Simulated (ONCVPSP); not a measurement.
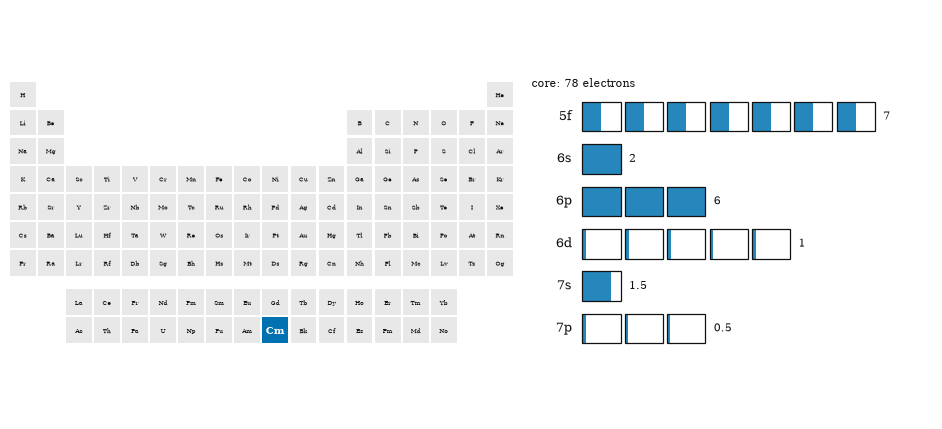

Left, the place of curium in the periodic table; right, the valence shells of the reference configuration: a box for each of the 2l + 1 orbitals, shaded by the share of the shell that is filled, with the electron count at the right.

Cm: pseudopotential generation

System: curium (Cm, Z = 96), core [Xe] 4f14 5d10, reference valence 5f7 6s2 6p6 6d1 7s1.5 7p0.5, valence charge 18.
Method: ONCV potential, LDA (Perdew-Wang 92), scalar-relativistic, made with ONCVPSP 4.0.1.

Outcome:

- outcome: ended with an error
- hardware: 1 CPU thread, shared host
- wall time: 0.54 s

Diagnosis:

The generator stopped with the message “ERROR pspot: first pseudo wave function has node, program will stop”. In words: the optimised pseudo-wave of the first projector has a node, so the radial equation cannot be inverted for a potential. It was at work on the s channel when it stopped.

Input file:
```
# ATOM AND REFERENCE CONFIGURATION
# atsym  z   nc   nv     iexc    psfile
  Cm 96.00   13    6  -001012      upf
#
#   n    l    f
    1    0    2.00
    2    0    2.00
    2    1    6.00
    3    0    2.00
    3    1    6.00
    3    2   10.00
    4    0    2.00
    4    1    6.00
    4    2   10.00
    4    3   14.00
    5    0    2.00
    5    1    6.00
    5    2   10.00
    5    3    7.00
    6    0    2.00
    6    1    6.00
    6    2    1.00
    7    0    1.50
    7    1    0.50
#
# PSEUDOPOTENTIAL AND OPTIMIZATION
# lmax
    3
#
#   l,   rc,      ep,       ncon, nbas, qcut
    0    2.05    0.00    5    9    7.80
    1    3.00    0.00    4    7    3.80
    2    2.90    0.00    5    8    3.30
    3    1.65    0.00    4    8    8.70
#
# LOCAL POTENTIAL
# lloc, lpopt,  rc(5),   dvloc0
    4    5    1.05    0.00
#
# VANDERBILT-KLEINMAN-BYLANDER PROJECTORs
# l, nproj, debl
    0    2    0.70
    1    2    3.30
    2    2    3.80
    3    2    2.10
#
# MODEL CORE CHARGE
# icmod, fcfact, rcfact
    0    0.00    0.00
#
# LOG DERIVATIVE ANALYSIS
# epsh1, epsh2, depsh
   -4.00    5.00    0.02
#
# OUTPUT GRID
# rlmax, drl
    6.00    0.01
#
# TEST CONFIGURATIONS
# ncnf
    4
# nvcnf
#   n    l    f
    6
    5    3    7.00
    6    0    2.00
    6    1    6.00
    6    2    1.00
    7    0    2.00
    7    1    0.00
#
    6
    5    3    7.00
    6    0    2.00
    6    1    6.00
    6    2    1.00
    7    0    1.00
    7    1    0.00
#
    6
    5    3    7.00
    6    0    2.00
    6    1    6.00
    6    2    1.00
    7    0    0.00
    7    1    0.00
#
    6
    5    3    7.00
    6    0    2.00
    6    1    5.00
    6    2    1.00
    7    0    2.00
    7    1    0.00
#
```

Run as:
```bash
oncvpsp.x < Cm.dat > Cm.out
```

Output (extracts):
```
ONCVPSP  (Optimized Norm-Conservinng Vanderbilt PSeudopotential)
scalar-relativistic version 4.0.1

#   n    l    f        energy (Ha)
    1    0    2.00    -4.7366976E+03
    2    0    2.00    -9.0051375E+02
    2    1    6.00    -7.3575752E+02
    3    0    2.00    -2.3058002E+02
    3    1    6.00    -1.8535829E+02
    3    2   10.00    -1.4886814E+02
    4    0    2.00    -6.0306098E+01
    4    1    6.00    -4.5572666E+01
    4    2   10.00    -3.1708060E+01
    4    3   14.00    -1.7325907E+01
    5    0    2.00    -1.3791010E+01
    5    1    6.00    -9.1224047E+00
    5    2   10.00    -4.4776417E+00
    5    3    7.00    -2.8422629E-01
    6    0    2.00    -2.0985412E+00
    6    1    6.00    -9.8913947E-01
    6    2    1.00    -1.0319412E-01
    7    0    1.50    -1.9217255E-01
    7    1    0.50    -5.7901586E-02

Reference configufation results
  iterations    32
  all-electron total energy (Ha)   -3.12103098D+04

Begin loop to  construct optimized pseudo wave functions
and semi-local pseudopoentials for all angular momenta

Calculating optimized projector #   1

 for l=   0

    Fraction of norm inside rc  0.938098
    Optimizing pswf for qcut=   7.81 a_B^-1,  ecut=  30.48 Ha
    Residual kinetic energy error=  1.52D-07 Ha
 ERROR pspot:  first pseudo wave function has node,          program will stop
 ERROR pspot: try changing psp parameters for this l
```

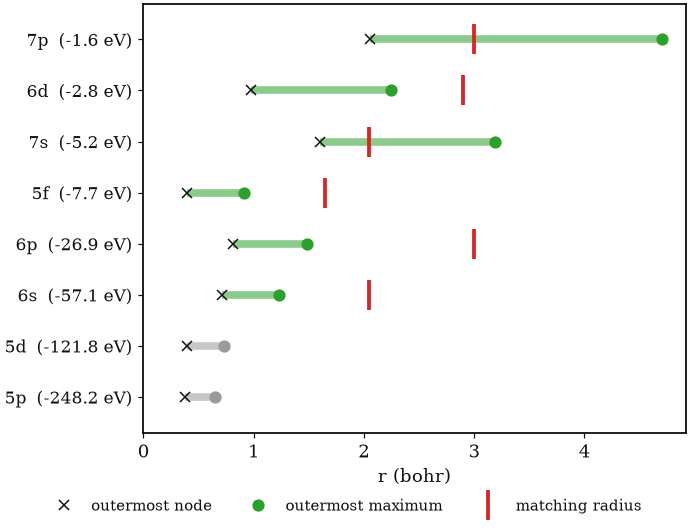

Outer shells of the all-electron reference atom: each bar runs from the outermost node (or the nucleus) to the outermost maximum of u(r); the tick is the radius chosen for the pseudo-wave. Shells without a tick have no pseudo-wave of their own. Levels, nodes and maxima are from ld1.x, scalar-relativistic.

- Radii against the shells: 6s: 2.05 bohr, outside the maximum; 6p: 3.00 bohr, outside the maximum; 5f: 1.65 bohr, outside the maximum; 7s: 2.05 bohr, between node and maximum; 6d: 2.90 bohr, outside the maximum; 7p: 3.00 bohr, between node and maximum.
